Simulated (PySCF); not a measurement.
Run report: C7H6FO2, EPR calculation

The run: EPR calculation of C7H6FO2, multiplicity 2. Method and program: UKS B3LYP, pcH-1 on C F H O, non-relativistic, mean-field spin-orbit, GIAO (PySCF 2.14.0).

It belongs to a series of runs on one base structure; here: H removed from sp3 C.

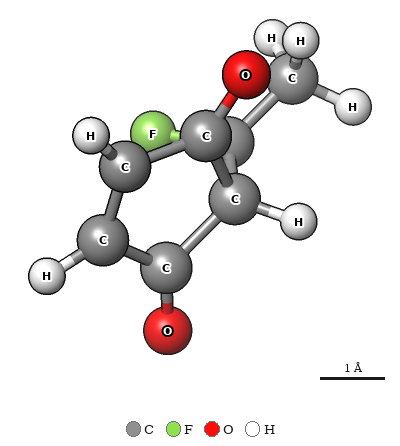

The structure (ball-and-stick view, seen at a tilt). Bond lengths as drawn: C–C 1.36 to 1.58 Å, C–F 1.34 Å, C–H 1.07 to 1.10 Å and C–O 1.21 Å.

Input file:
```
{"job": {"kind": "epr", "basis": "pcH-1"}, "charge": 0, "multiplicity": 2}
C      2.348448    -0.230766    -0.111559
C      0.966020    -0.701757    -0.001183
F      0.559633    -1.617153    -0.886119
C     -0.042682     0.012163     0.751868
C     -0.355408     1.141349    -0.301850
O      0.437486     2.003768    -0.618751
C     -1.686985     0.858126    -0.766166
C     -2.267822    -0.177955    -0.110157
C     -1.372203    -0.757845     0.874066
O     -1.565479    -1.670098     1.641081
H      2.844146    -0.205287     0.858076
H      2.918592    -0.840086    -0.806978
H      2.307845     0.810965    -0.475442
H      0.337542     0.424091     1.684711
H     -2.166310     1.496935    -1.488188
H     -3.270422    -0.537506    -0.254820
```

The first line tells a small driver script what to run in PySCF; the rest is the geometry in Å.

Hardware: 1 CPU thread, shared host.

Run as:
```bash
OMP_NUM_THREADS=1 python <driver script> task.json out
```

Output:
```
UKS, coarse grid
  cycle   1  E = -520.20841572  |g| = 9.42e-01
  cycle   2  E = -517.44946074  |g| = 2.59e+00
  cycle   3  E = -520.50340738  |g| = 3.65e-01
  cycle   4  E = -520.53532846  |g| = 3.12e-01
  cycle   5  E = -520.57425378  |g| = 1.21e-01
  cycle   6  E = -520.57939226  |g| = 7.38e-02
  cycle   7  E = -520.58209614  |g| = 4.06e-02
  cycle   8  E = -520.58311180  |g| = 2.67e-02
  cycle   9  E = -520.58362823  |g| = 1.08e-02
  cycle  10  E = -520.58373372  |g| = 5.30e-03
  cycle  11  E = -520.58375427  |g| = 2.52e-03
  cycle  12  E = -520.58376090  |g| = 8.01e-04
UKS, final grid
  cycle   1  E = -520.58372053  |g| = 1.21e-03
  cycle   2  E = -520.58371876  |g| = 2.56e-03
  cycle   3  E = -520.58372141  |g| = 2.68e-04
  cycle   4  E = -520.58372147  |g| = 1.62e-04
  cycle   5  E = -520.58372155  |g| = 1.48e-04
  cycle   6  E = -520.58372157  |g| = 3.26e-05
  cycle   7  E = -520.58372157  |g| = 3.14e-05
  cycle   8  E = -520.58372157  |g| = 1.76e-05
E = -520.58372157 Eh   <S^2> = 0.7680 (exact 0.7500)
g shifts (ppm)      1          2          3
  rmc          -222       -222       -222
  gc             -8         39         37
  oz_so         820       1897       3422
  total         590       1714       3237
hyperfine (MHz)  atom isotope    a_iso     a_fc   dipolar eigenvalues
    0   13C     -24.79     -24.79     -1.39     -0.42      1.82
    1   13C      94.99      94.99    -68.09    -66.34    134.44
    2   19F     121.44     121.44   -207.90   -176.08    383.98
    3   13C     -27.74     -27.74     -1.91      0.39      1.52
    4   13C      63.32      63.32    -15.39     -8.10     23.50
    5   17O      -9.88      -9.88    -54.23     19.76     34.47
    6   13C       4.36       4.36     -7.33      0.51      6.82
    7   13C       5.76       5.76     -6.53     -5.49     12.02
    8   13C       6.65       6.65     -3.04     -1.16      4.19
    9   17O      -2.61      -2.61    -16.78      5.59     11.19
   10    1H      60.37      60.37     -4.02     -3.49      7.52
   11    1H       3.01       3.01     -4.07     -2.98      7.04
   12    1H      97.93      97.93     -4.74     -1.68      6.42
   13    1H      38.97      38.97     -3.66     -2.34      5.99
   14    1H       7.79       7.79     -1.89     -0.67      2.56
   15    1H      -4.78      -4.78     -3.63     -0.75      4.38
```

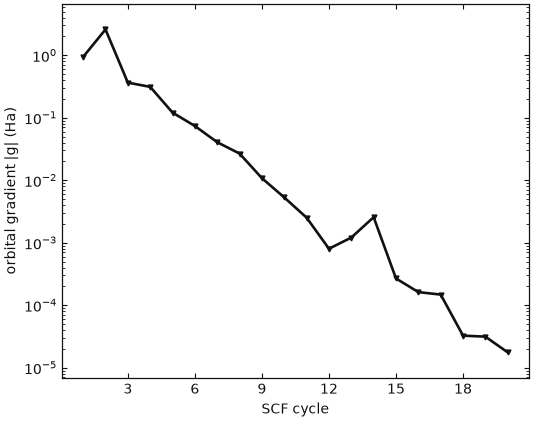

Convergence of the self-consistent field: orbital gradient |g| against the SCF cycle. All cycles printed in the log are drawn one after another.

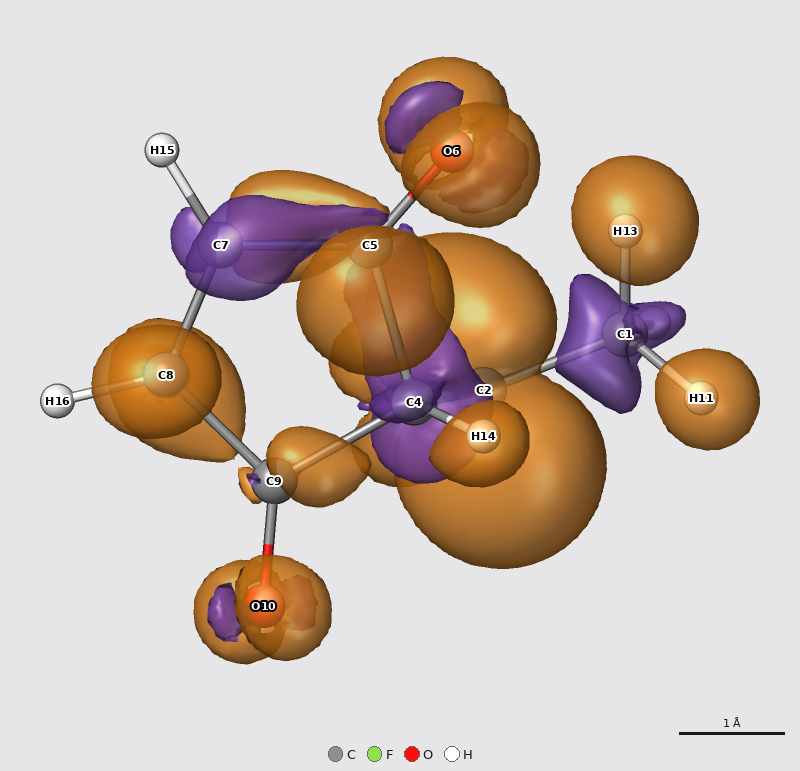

Isosurfaces of the spin density at +0.01 (orange) and −0.01 e/Å³ (purple), seen at a tilt. The unpaired spin (1 electron) lies mostly on C2 (about 0.5), O6 (about 0.1), F3 (about 0.1) and C5 (about 0.1), in electrons by Hirshfeld's partition.

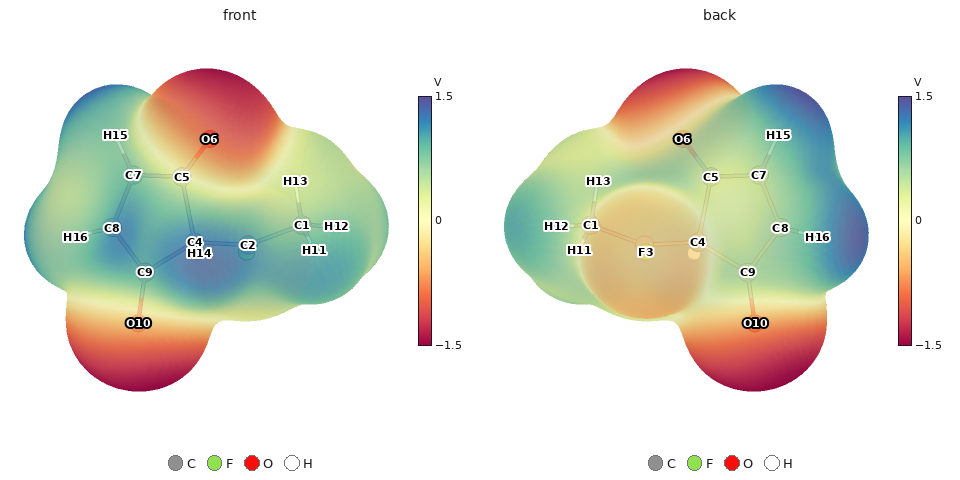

The molecular electrostatic potential painted on the density surface at 0.002 e/bohr³, seen at a tilt and from behind; the colour scale runs from red (negative) to blue (positive).

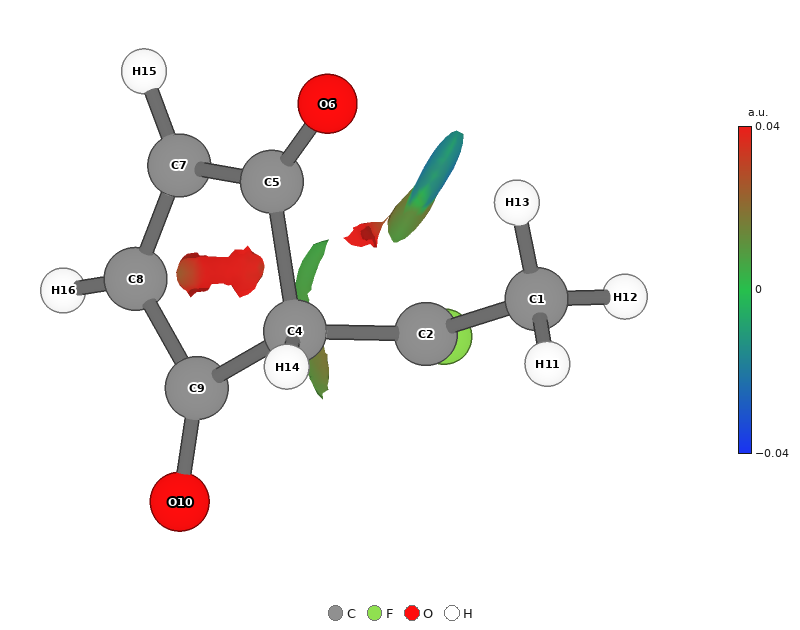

Non-covalent interaction (NCI) plot: the surface where the reduced density gradient is 0.6, for densities under 0.05 a.u., coloured by sign(λ₂)ρ; seen at a tilt.

Summary:

| quantity | value |
| --- | --- |
| outcome | converged |
| total energy | −520.583722 hartree |
| ⟨S²⟩ | 0.768 |
| isotropic g | 2.0042 |
| wall time | 1.7 min |
| peak memory | 1.1 GiB |

Hardware: one thread of Arm Neoverse V2. The machine was shared with other jobs.
